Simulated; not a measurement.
# States layer by layer in O/Li(110)

The density of states of O/Li(110), projected onto the atoms of each layer (r²SCAN, 6 × 6 k-points in the plane). Symbols along the top name the layers, the dashed line is the Fermi level. The brightest or darkest 1 % of values share one colour.

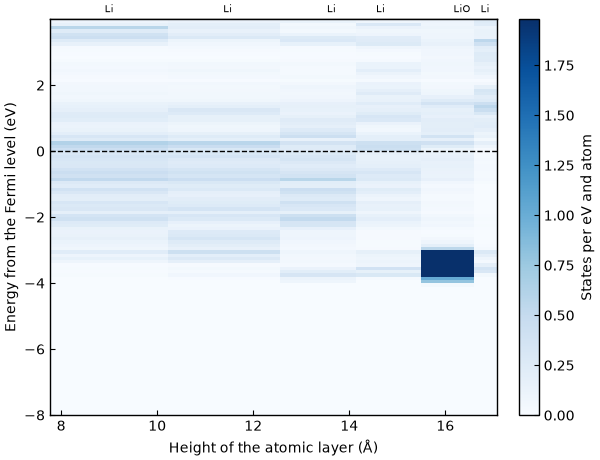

Within 1 eV of the Fermi level the Li layer at 9.0 Å has the most states, 0.33 per eV and atom, and the Li layer at 16.8 Å the fewest, 0.09. There is one O atom to 17.2 Å² of surface. O sits on the upper face alone. The lower face is bare.

Unless a measurement is named, the values are calculated.

Run time: 3.8 min on 4 threads of Intel Xeon 6975P-C (Granite Rapids), shared host (relaxation of atoms and DOS, r2SCAN, Li8O, 18 atoms, k-mesh 6×6×1, cutoff 500 eV).
